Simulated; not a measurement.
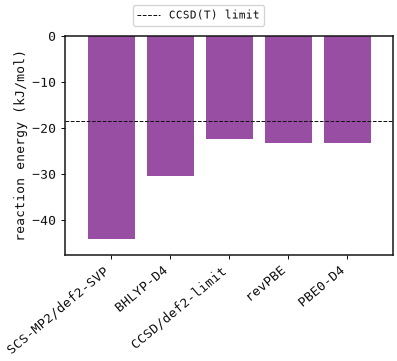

Electronic reaction energy of CH₃ClO₂Si (ClC1O[SiH2]O1) + HF (F) → CH₃FO₂Si (FC1O[SiH2]O1) + HCl (Cl) (SMILES in brackets) at several levels (functionals in def2-TZVPP unless a basis is named), isolated molecules at PBE0-D4 triple-zeta geometries, minima by their frequencies, no zero-point or thermal terms. The line is frozen-core CCSD(T) at the basis limit (MP2 extrapolated from triple and quadruple zeta, plus CCSD(T) less MP2 in a smaller set). No dispersion term is added to revPBE. The distance of SCS-MP2/def2-SVP to the limit includes basis error. The limit lies 6.9 kJ/mol from CCSD(T)/def2-TZVPP, so the line itself is uncertain by a part of that.

**Which level comes closest to the line (CCSD(T) limit), and which misses most?**

Closest CCSD/def2-limit (−22.3 kJ/mol), against −18.4 kJ/mol; farthest SCS-MP2/def2-SVP (−44.2 kJ/mol).

**Give the values.**

| level | kJ/mol | less CCSD(T) limit |
| --- | --- | --- |
| SCS-MP2/def2-SVP | −44.2 | −25.8 |
| BHLYP-D4 | −30.3 | −12.0 |
| CCSD/def2-limit | −22.3 | −3.9 |
| revPBE | −23.3 | −4.9 |
| PBE0-D4 | −23.2 | −4.9 |
| CCSD(T) limit | −18.4 | 0.0 |
